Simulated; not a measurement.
# BP: the cell at several levels of theory, part 2 of 2

The system is BP (CsCl type), a generated structure that needn't be the ground state.

Plane waves. Earlier steps stand in the parts before.

**3. Relaxing with r2SCAN**

It starts from the cell of step 2.

The input, input.yaml:

```yaml
crystal:
  lattice:
    - [2.7182519276, 0.0, 0.0]
    - [0.0, 2.7182519276, 0.0]
    - [0.0, 0.0, 2.7182519276]
  atoms:
    - { symbol: B, position: [0.0, 0.0, 0.0] }
    - { symbol: P, position: [0.5, 0.5, 0.5] }
kpoints:
  mp_grid: { grid: [8, 8, 8] }
hamiltonian:
  xc: r2scan
scf:
  occupations: { method: fermi_dirac, width: 0.02 }
relax:
  f_tol: 0.005
  cell: {}
output:
  write_density: true
  write_potential: true
  elf: true
  volumetric_format: npy
```

Started as:

```sh
> dft run input.yaml --threads 2 --pin off --max-ram 2211MiB --backend cpu --events-out ev --progress --plain --runs-dir out
```

The program printed:

```text
Warning: RAYON_NUM_THREADS=2 ignored (pool sized by the plan → 2); use --threads N
Engine: dft, aarch64-unknown-linux-gnu
Pseudopotentials: kind: paw
Pseudopotential: B, paw, valence charge 3, recommended cutoff 500 eV (meta_gga), B.paw
Pseudopotential: P, paw, valence charge 5, recommended cutoff 500 eV (meta_gga), P.paw
Functional definition: r2SCAN
  parameter k0 = 0.174
  parameter k1 = 0.065
  parameter a1 = 4.9479
  exchange = r2scan_x(k0 = k0, k1 = k1, a1 = a1)
  correlation = r2scan_c
Crystal: 2 atoms, lattice volume = 20.085 Å³
Basis set: ecut = 500 eV, 485 PW (Γ), exchange–correlation on 80×80×80 points (64 copies of the dense FFT grid, shifted against one another)
Bands: 8, of which v1, the nominal top of the filled ones, is band 4 counted from 1 (3 counted from 0)
Symmetry: 48 space group operations
Space group: Pm-3m (ITA 221), of the structure as read, at distance tolerance 2.7e-5 Å
k-points: 35 of 512
Non-local potential: B, projectors of the file, l = 0: 2, l = 1: 2, l = 2: 1
Non-local potential: P, projectors of the file, l = 0: 2, l = 1: 2, l = 2: 2
PAW form: soft (Blöchl's): semilocal exchange-correlation on the pseudo side does not see the compensation charge
PAW frozen core: B, regenerated for the run's functional (the file was generated under x = pbe(κ = 0.804, μ = 0.2195149727645171), c = pbe(β = 0.06672455060314922))
PAW frozen core: P, regenerated for the run's functional (the file was generated under x = pbe(κ = 0.804, μ = 0.2195149727645171), c = pbe(β = 0.06672455060314922))
PAW one-centre angular grid: B, 302 points (default); XC on 160 Gauss nodes
PAW one-centre angular grid: P, 302 points (default); XC on 160 Gauss nodes
Initial density: superposition of atomic densities (neutral atoms: chi_scale 0, normalization atom), corrected by the library's trained network
Initial wavefunctions: pseudopotential atomic-orbital guess
Functional: x = r2scan, c = r2scan; τ floored in thin density (d = 2e-4 eV/Å³)
SCF iter   1: F=—  HF=-912.420388 eV  |F-HF|=—  |Δ(HF+E_count)|=         —  Δρ=5.99e-3  dr2=5.84e-3  dr2_τ=3.49e-2  ethr=1.77e-3  ⟨swp⟩=6.1  Hψ=5412  notcnv=0  defer=1
automatic band count: the SCF goes on with 12 bands, as 8 were too few: the levels above may hold too much charge
preconditioner: auto → none  [metal: Δε(μ)=0.017 eV  Ē_g=17.588 eV  σ=0.020 eV  W_gap=0.21  n_scr=6 (ndim 8)  ℏωp=23.4 eV  f_vac=0.000  D(μ)=2.43/eV (n_scr^D=32)  sad-step TF]
SCF iter   2: F=—  HF=-912.447321 eV  |F-HF|=—  |Δ(HF+E_count)|=   2.69e-2  Δρ=3.99e-3  dr2=2.27e-3  dr2_τ=3.12e-5  ethr=7.30e-5  ⟨swp⟩=2.2  Hψ=1025  notcnv=0  defer=99
SCF iter   3: F=—  HF=-912.447200 eV  |F-HF|=—  |Δ(HF+E_count)|=   1.22e-4  Δρ=4.90e-4  dr2=3.69e-5  dr2_τ=1.02e-5  ethr=2.83e-5  ⟨swp⟩=2.1  Hψ=625  notcnv=0  defer=99
SCF iter   4: F=—  HF=-912.447306 eV  |F-HF|=—  |Δ(HF+E_count)|=   1.06e-4  Δρ=2.21e-4  dr2=5.71e-6  dr2_τ=8.62e-7  ethr=4.62e-7  ⟨swp⟩=2.0  Hψ=467  notcnv=0  defer=99
SCF iter   5: F=—  HF=-912.447323 eV  |F-HF|=—  |Δ(HF+E_count)|=   1.67e-5  Δρ=7.72e-5  dr2=6.00e-7  dr2_τ=6.72e-8  ethr=7.14e-8  ⟨swp⟩=2.0  Hψ=467  notcnv=0  defer=99
SCF iter   6: F=-912.447325 eV  HF=-912.447325 eV  |F-HF|=1.30e-7  |Δ(HF+E_count)|=   2.24e-6  Δρ=2.20e-5  dr2=3.98e-8  dr2_τ=3.04e-9  ethr=1.25e-9  ⟨swp⟩=8.0  Hψ=1567  notcnv=0
SCF 1 converged in 6 iterations: F = -912.447325 eV  dr2 = 3.98e-8
relax step   1: F+E_penalty+E_count = -912.44732518 eV  Δ(F+E_penalty+E_count) = +0.000e0 eV  max|allowed force component| = 1.052e-30 eV/Å  Δτ_max = 0.0000 Å  P = -1.525 GPa  Ω = 20.085 Å³  (6 SCF iters, dr2 threshold 1.00e-7 eV, accepted)
Crystal: 2 atoms, lattice volume = 19.955 Å³
Bands: 12, of which v1, the nominal top of the filled ones, is band 4 counted from 1 (3 counted from 0)
Initial density: handed on by an earlier stage of this run
Initial wavefunctions: those handed on with the density
iter 1 solved again at ethr=5.13e-7 eV; its pass at ethr=3.10e-3 eV (dr2=4.10e-5 eV) is discarded
SCF iter   1: F=—  HF=-912.448121 eV  |F-HF|=—  |Δ(HF+E_count)|=         —  Δρ=3.57e-4  dr2=3.99e-5  dr2_τ=5.10e-5  ethr=5.13e-7  ⟨swp⟩=2.5  Hψ=3055  notcnv=0
preconditioner: auto → none  [metal: Δε(μ)=0.048 eV  Ē_g=17.627 eV  σ=0.020 eV  W_gap=0.49  n_scr=6 (ndim 8)  ℏωp=23.5 eV  f_vac=0.000  D(μ)=2.32/eV (n_scr^D=26)]
SCF iter   2: F=—  HF=-912.448227 eV  |F-HF|=—  |Δ(HF+E_count)|=   1.06e-4  Δρ=8.08e-5  dr2=7.31e-7  dr2_τ=5.04e-7  ethr=4.98e-7  ⟨swp⟩=2.0  Hψ=563  notcnv=0
SCF iter   3: F=-912.448227 eV  HF=-912.448227 eV  |F-HF|=1.30e-7  |Δ(HF+E_count)|=   2.99e-7  Δρ=4.55e-5  dr2=1.76e-7  dr2_τ=4.18e-8  ethr=2.50e-9  ⟨swp⟩=8.0  Hψ=1545  notcnv=0
SCF 2 converged in 3 iterations: F = -912.448227 eV  dr2 = 1.76e-7
relax step   2: F+E_penalty+E_count = -912.44822739 eV  Δ(F+E_penalty+E_count) = -9.022e-4 eV  max|allowed force component| = 2.958e-31 eV/Å  Δτ_max = 0.0000 Å  P = -0.649 GPa  Ω = 19.955 Å³  energy of the carried Pulay correction = +1.888e-5 eV  (3 SCF iters, dr2 threshold 2.00e-7 eV, accepted)
Crystal: 2 atoms, lattice volume = 19.860 Å³
iter 1 solved again at ethr=2.93e-7 eV; its pass at ethr=3.10e-3 eV (dr2=2.34e-5 eV) is discarded
SCF iter   1: F=—  HF=-912.448366 eV  |F-HF|=—  |Δ(HF+E_count)|=         —  Δρ=2.79e-4  dr2=2.28e-5  dr2_τ=2.89e-5  ethr=2.93e-7  ⟨swp⟩=2.5  Hψ=2985  notcnv=0
preconditioner: auto → none  [insulator: Δε(μ)=0.050 eV  Ē_g=17.680 eV  σ=0.020 eV  W_gap=0.51  n_scr=6 (ndim 8)  ℏωp=23.6 eV  f_vac=0.000  D(μ)=2.30/eV (n_scr^D=26)  ε∞_Penn≈2.8]
SCF iter   2: F=—  HF=-912.448432 eV  |F-HF|=—  |Δ(HF+E_count)|=   6.51e-5  Δρ=9.04e-5  dr2=7.62e-7  dr2_τ=3.52e-7  ethr=2.85e-7  ⟨swp⟩=2.0  Hψ=568  notcnv=0
SCF iter   3: F=—  HF=-912.448432 eV  |F-HF|=—  |Δ(HF+E_count)|=   5.93e-7  Δρ=5.15e-5  dr2=2.26e-7  dr2_τ=3.77e-8  ethr=2.50e-9  ⟨swp⟩=7.8  Hψ=1530  notcnv=0
SCF iter   4: F=-912.448433 eV  HF=-912.448432 eV  |F-HF|=1.02e-8  |Δ(HF+E_count)|=   3.40e-7  Δρ=1.88e-5  dr2=2.83e-8  dr2_τ=7.96e-9  ethr=2.50e-9  ⟨swp⟩=7.2  Hψ=1452  notcnv=0
SCF 3 converged in 4 iterations: F = -912.448433 eV  dr2 = 2.83e-8
relax step   3: F+E_penalty+E_count = -912.44843250 eV  Δ(F+E_penalty+E_count) = -2.051e-4 eV  max|allowed force component| = 4.930e-31 eV/Å  Δτ_max = 0.0000 Å  P = +0.009 GPa  Ω = 19.860 Å³  energy of the carried Pulay correction = +3.278e-5 eV  (4 SCF iters, dr2 threshold 2.00e-7 eV, accepted)
Initial wavefunctions: pseudopotential atomic-orbital guess (no wavefunctions were taken with the density)
iter 1 solved again at ethr=1.01e-7 eV; its pass at ethr=3.10e-3 eV (dr2=8.08e-6 eV) is discarded
SCF iter   1: F=—  HF=-912.448402 eV  |F-HF|=—  |Δ(HF+E_count)|=         —  Δρ=2.03e-5  dr2=2.94e-8  dr2_τ=1.67e-8  ethr=1.01e-7  ⟨swp⟩=3.3  Hψ=4262  notcnv=0
preconditioner: auto → none  [insulator: Δε(μ)=0.051 eV  Ē_g=17.678 eV  σ=0.020 eV  W_gap=0.52  n_scr=6 (ndim 8)  ℏωp=23.6 eV  f_vac=0.000  D(μ)=2.28/eV (n_scr^D=26)  ε∞_Penn≈2.8]
SCF iter   2: F=—  HF=-912.448402 eV  |F-HF|=—  |Δ(HF+E_count)|=   3.03e-7  Δρ=1.11e-5  dr2=9.10e-9  dr2_τ=3.00e-9  ethr=3.67e-10  ⟨swp⟩=2.2  Hψ=564  notcnv=0
SCF iter   3: F=—  HF=-912.448403 eV  |F-HF|=—  |Δ(HF+E_count)|=   1.47e-8  Δρ=2.20e-6  dr2=1.31e-9  dr2_τ=5.50e-11  ethr=1.14e-10  ⟨swp⟩=2.0  Hψ=566  notcnv=0
SCF iter   4: F=—  HF=-912.448403 eV  |F-HF|=—  |Δ(HF+E_count)|=  5.70e-11  Δρ=6.67e-7  dr2=4.57e-11  dr2_τ=3.45e-12  ethr=1.64e-11  ⟨swp⟩=1.9  Hψ=519  notcnv=0
SCF iter   5: F=-912.448403 eV  HF=-912.448403 eV  |F-HF|=3.41e-13  |Δ(HF+E_count)|=  1.57e-10  Δρ=4.19e-8  dr2=1.89e-13  dr2_τ=1.04e-13  ethr=1.00e-12  ⟨swp⟩=5.6  Hψ=1331  notcnv=0
SCF 4 converged in 5 iterations: F = -912.448403 eV  dr2 = 1.89e-13
relax step   4: F+E_penalty+E_count = -912.44840250 eV  Δ(F+E_penalty+E_count) = +3.000e-5 eV  max|allowed force component| = 4.930e-31 eV/Å  Δτ_max = 0.0000 Å  P = +0.008 GPa  Ω = 19.860 Å³  stress off target by 8.47e-3 GPa  SCF on the basis re-selected at this cell (its energy is not comparable with the rows above)  (5 SCF iters)
basis re-selected at this cell: Δ(F+E_penalty+E_count) = +3.000e-5 eV, ΔP = -0.001 GPa vs the last step (what re-selecting the basis moved, of the pressure what is left beyond the Pulay correction that the steps carried, after the strain that the cell walked since its last selection, with what the two solves' SCF thresholds leave and, on support functions, any second-order correction that the steps lacked; it is no measure of the basis error at this ecutwfc). This SCF's stress stands 8.47e-3 GPa from its target on what of the cell is left free (relax.cell.stress_tol is 5.00e-2 GPa) and its largest allowed force component is 4.93e-31 eV/Å (relax.f_tol is 5.00e-3 eV/Å): within both
SCF converged after 5 iterations
Free energy (F): -912.448403 eV
Harris-Foulkes:  -912.448403 eV  (|F-HF|=3.41e-13)
Internal energy: -912.445504 eV  (E = F + TS)
E sigma→0 (E₀):  -912.446953 eV
Entropy (-TS):   -0.002898 eV (-1.449 meV/atom)
Fermi energy:    12.462692 eV
--- Per-component energies (eV) ---
  E_band       = 43.148778
  E_kinetic    = 115.002367
  E_local      = -9.732701  (includes V_loc(G=0)·N_el)
  E_nonlocal   = 45.146394
  E_hartree    = 2.099005
  E_xc         = -89.108598
  E_vxc        = -106.785842  (∫ρ·V_xc dr)
  E_paw        = -655.303117  (= ΣΔE_a)
  E_vpaw       = -10.220367  (= ΣTr[D̂ρ^β])
  E_aug_tail   = -0.000000  (compensation charges beyond the density's cutoff)
  E_vtau       = 5.540916  (kinetic-family band-sum trace: ∫τ·v_τ [+ j·A + Jᵃ·Aᵃ] dr)
  E_ewald      = -320.439570
  E_core_change = -0.109284  (= ΣΔE_core)
  E_smearing   = -0.002898  (= −TS)
  E_closure    = 0.000000  (closes the sum)
  Σ components = -912.448403   (vs F -912.448403, Δ=0.00e0)
--- Forces (eV/Å), atoms counted from 1 ---
  atom   1  B      0.00000000     0.00000000     0.00000000
  atom   2  P     -0.00000000    -0.00000000     0.00000000
  max |Σ_I F_I| component: 1.64e-31 eV/Å
--- Stress (GPa, compression-positive) ---
        0.008473       0.000000       0.000000
        0.000000       0.008473       0.000000
        0.000000       0.000000       0.008473
  P = ⅓ Tr σ = 0.0085 GPa (0.085 kbar)
--- Band table (eV; the first three rows and the last of 35) ---
  k-point 0: bands = ["-5.9112", "11.2613", "11.2613", "11.2613", "14.9837", "16.9647", "16.9647", "24.3033", "24.3033", "24.3033", "30.9576", "30.9576"]
  k-point 1: bands = ["-5.6071", "8.7406", "11.5524", "11.5524", "15.5400", "17.2612", "19.5510", "23.2444", "23.2444", "23.7243", "31.0819", "31.0819"]
  k-point 2: bands = ["-4.7033", "5.1703", "12.4206", "12.4206", "16.2289", "18.1191", "20.8627", "20.8627", "21.9194", "24.6881", "29.9971", "31.5656"]
  k-point 34: bands = ["6.6930", "8.3578", "8.3578", "8.3578", "9.1163", "9.1163", "9.1163", "10.6955", "34.5832", "34.5832", "34.5832", "38.0931"]
--- Relaxed structure (3 steps of the walk, 3 accepted, 1 SCFs on fresh bases) ---
  F+E_penalty+E_count = -912.44840250 eV   max|allowed force component| = 4.930e-31 eV/Å   (the final SCF, on the basis selected at the relaxed cell)
  cell:  # Å, volume = 19.8596 Å³
    - [2.708052651732491, 7.0617431294198645e-34, -6.419766481290786e-35]
    - [7.0617431294198645e-34, 2.708052651732491, 0.0]
    - [3.209883240645393e-35, 0.0, 2.708052651732491]
  atoms:
    - { symbol: B, position: [-1.7712945632743518e-35, 3.6901970068217065e-37, 1.1070591020465118e-36] }
    - { symbol: P, position: [0.49999999999999994, 0.49999999999999994, 0.49999999999999994] }
```

It took 2.8 s on 2 threads of Arm Neoverse V1, shared host; peak memory 0.26 GiB.

The steps:

| step | energy change (meV/atom) | largest force (eV/Å) | pressure (GPa) | volume (Å³/atom) |
| --- | --- | --- | --- | --- |
| 1 | 0.0 | 0.0000 | -1.52 | 10.042 |
| 2 | -0.5 | 0.0000 | -0.65 | 9.977 |
| 3 | -0.6 | 0.0000 | 0.01 | 9.930 |
| 4 | -0.5 | 0.0000 | 0.01 | 9.930 |

The table lists every geometry solved, with passes on a fresh basis, whose energies don't compare exactly with the rows above.

```
                       before  after   change
                a (Å)   2.718  2.708  -0.38 %
     volume (Å³/atom)  10.042  9.930  -1.12 %
shortest distance (Å)   2.354  2.345  -0.38 %
          space group   Pm-3m  Pm-3m     same
```

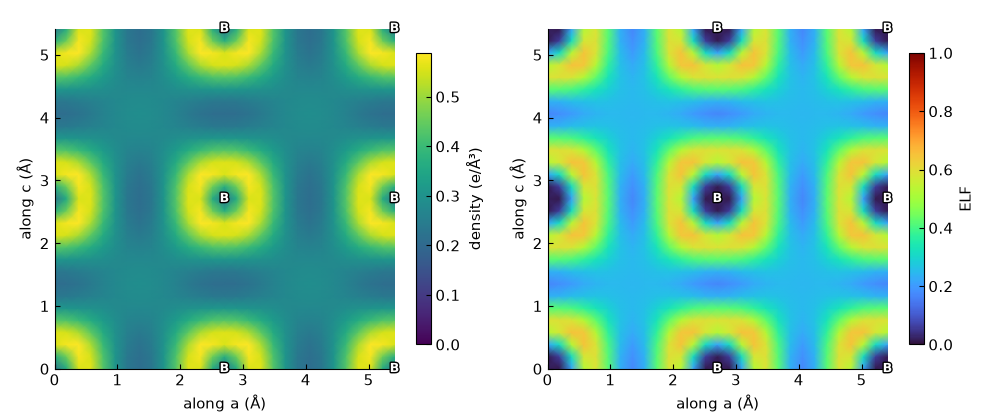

Density (left) and ELF (right) in a lattice plane of the grid's cell (edges 2.71 and 2.71 Å, at 0.000 of the third edge), which holds B. Only atoms in the plane are labelled. Both are smooth fields of the valence electrons: close to the nuclei they are not physical.

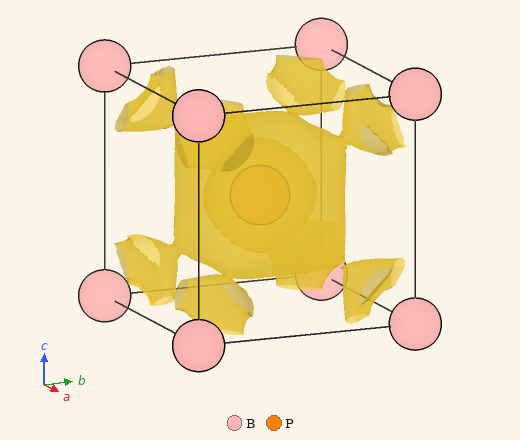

Surface of ELF = 0.63, drawn in one cell.

Maxima of ELF outside the ion cores: 0.78 on the P–B line, 0.8 Å from P; 0.69 on the B–P line, 0.8 Å from B.

**4. Results**

What follows sums up all 2 parts.

| level | a (Å) | volume (Å³/atom) | space group | SCF geometries |
| --- | --- | --- | --- | --- |
| PBE | 2.718 | 10.042 | Pm-3m | 10 |
| r2SCAN | 2.708 | 9.930 | Pm-3m | 4 |

What this shows: The first relaxation changed the volume by +32.5 % from the start. r2SCAN gives the smallest cell and PBE the largest; they differ by 1.1 % in volume, a mean of 0.4 % in length. The meshes differ: PBE 10×10×10, r2SCAN 8×8×8.
